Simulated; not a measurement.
## Run report: MoN2H2Cl2, single-point calculation

MoN2H2Cl2, SMILES [NH]=[Mo](=[NH])([Cl])[Cl], computed with PBE/def2-SVP, RKS, core potentials def2-SVP.

A bond length was changed on purpose from its optimised value.

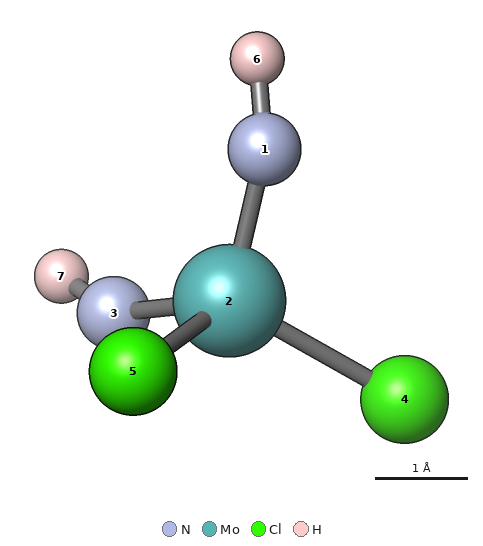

*The structure (ball-and-stick view, seen at a tilt; atoms are numbered from 1 in the order of the input). Sticks mark near contacts.*

Bond lengths as drawn: Cl–Mo 2.27 Å, H–N 1.01 Å and Mo–N 1.71 to 1.97 Å.

Input:
```yaml
crystal:
  periodic: [false, false, false]
  atoms:
    - {symbol: N, position_ang: [-1.262853, 0.706014, 0.745331]}
    - {symbol: Mo, position_ang: [-0.295453, 0.185414, -0.567469]}
    - {symbol: "N", position_ang: [1.282000, -0.755400, 0.140700]}
    - {symbol: Cl, position_ang: [-1.506553, -1.298586, -1.781469]}
    - {symbol: Cl, position_ang: [0.429147, 2.027514, -1.674069]}
    - {symbol: H, position_ang: [-1.467053, 0.792814, 1.733031]}
    - {symbol: H, position_ang: [1.853000, -1.112100, 0.896600]}
basis:
  gaussian:
    orbitals: def2-SVP
output:
  orbitals: {seedname: orbitals}
total_charge: 0
accuracy: high
hamiltonian:
  xc: {name: PBE}
```

Run as:
```bash
dft run run.yaml --threads 1 --pin off --max-ram 2610MiB --events-out events.jsonl --progress --plain --runs-dir runs
```

What the program printed:
```
Functional definition: PBE
  name "PBE"
  parameter kappa = 0.804
  parameter beta = 0.06672455060314922
  exchange = pbe_x(kappa = kappa, mu = beta*pi^2/3)
  correlation = pbe_c(beta = beta)
2263 factors; integrals over basis functions are off by at most 1.4e-8 eV
mean field evaluation 1: about -29870.2489 eV, gradient 1.0e2 eV
mean field evaluation 2: about -29567.6256 eV, gradient 2.8e2 eV
mean field evaluation 4: about -29876.9678 eV, gradient 8.5e1 eV
mean field evaluation 8: about -29894.0006 eV, gradient 7.9e0 eV
mean field evaluation 16: about -29894.1324 eV, gradient 8.7e-4 eV
mean field -29894.13238656 eV, -1098.5891022356 hartree, gradient 5.1e-8 eV, S^2 0.000000; 0 other end points of the search recorded, 0 dependent functions left out
reference -29894.13239246 eV, -1098.5891024522 hartree; 32, 32 occupied and 73, 73 virtual orbitals, 2263 factors
Total energy: -29894.13239246 eV, -1098.5891024522 hartree
```

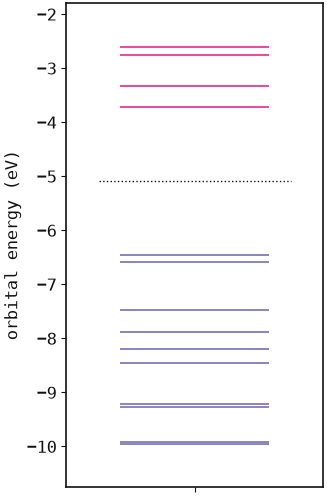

*Orbital energies near the frontier; the dotted line parts filled from empty levels, and levels within 0.02 eV of each other stand side by side.*

Highest filled −6.46 eV, lowest empty −3.72 eV, 2.74 eV apart.

Key numbers:

| quantity | value |
| --- | --- |
| outcome | converged |
| total energy | −1098.589102 hartree |
| basis functions | 105 |
| SCF solution under orbital rotations | stable |
| HOMO | −6.46 eV |
| LUMO | −3.72 eV |
| hardware | 1 thread of Intel Xeon (Granite Rapids), 144 GiB of memory available, shared host |
| wall time | 6 s |
| peak memory | 0.33 GiB |
